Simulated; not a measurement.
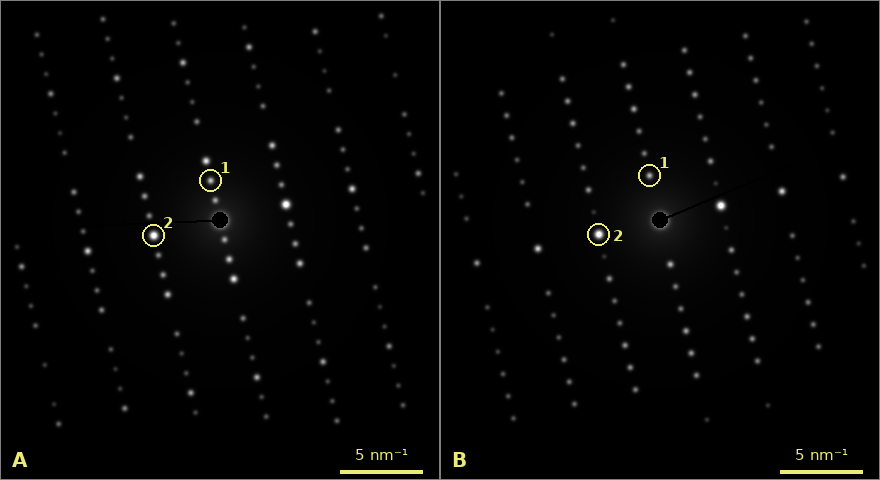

Kinematic electron diffraction patterns (300 kV, B = 0.5 Å², same scale) along [1-10] of the run's own cell, for the start and the end of one relaxation of CaTl2Sb2 with DFT, PAW plane waves, pbe. k mesh 6×6×4. The start is a generated model structure, and the relaxation ends in the nearest stationary point of its symmetry, not necessarily the ground state. Spot 1 is 0 0 -2 and spot 2 is 1 1 0 in both.

Start structure:

```
CELL_PARAMETERS angstrom
4.79978 0.00000 0.00000
-2.39989 4.15673 0.00000
0.00000 0.00000 8.06700
ATOMIC_POSITIONS crystal
Tl 0.33330 0.66670 0.63070
Tl 0.66670 0.33330 0.36930
Ca 0.00000 0.00000 0.00000
Sb 0.33330 0.66670 0.25710
Sb 0.66670 0.33330 0.74290
```

Which pattern belongs to the start structure, and which to the relaxed one?

Answer. A is the start: its cell gives d(1) = 4.033 Å, d(2) = 2.400 Å and an angle of 90.0°. B is the relaxed structure, with d(1) = 3.574 Å (-11.4 %), d(2) = 2.600 Å (+8.3 %) and 90.0°.

Name reflections whose intensity changes strongly on relaxation.

Answer. 0 0 8, 0 0 1, 2 2 1 fade out of sight; 0 0 4, 1 1 -4 come into sight; 0 0 3 goes from 36 to 3.8 % of the strongest spot; 1 1 -3 goes from 18 to 2.4 % of the strongest spot; 0 0 6 goes from 0.83 to 8.3 % of the strongest spot.

What did the relaxation do to the structure and the energy?

Answer. The volume changed by +4.0 % to 33.48 Å³ an atom; with the mean shift removed, the atoms moved by up to 0.45 Å relative to the cell; the space group stayed P-3m1 (No. 164); the free energy fell by 160 meV an atom. Relaxed cell: a = 5.200 Å, b = 5.200 Å, c = 7.148 Å, α = 90.00°, β = 90.00°, γ = 120.00°.

The run behind this (5 atoms in its input) took 73 s (wall time) on 2 threads of AMD EPYC 7R43 (Zen 3), with a peak memory of 0.59 GiB. Launch command: `dft run input.yaml --threads 2 --pin off --max-ram 2560MiB --backend cpu --events-out ev --progress --plain --runs-dir out`. The host was shared with other jobs. The program was a development build.
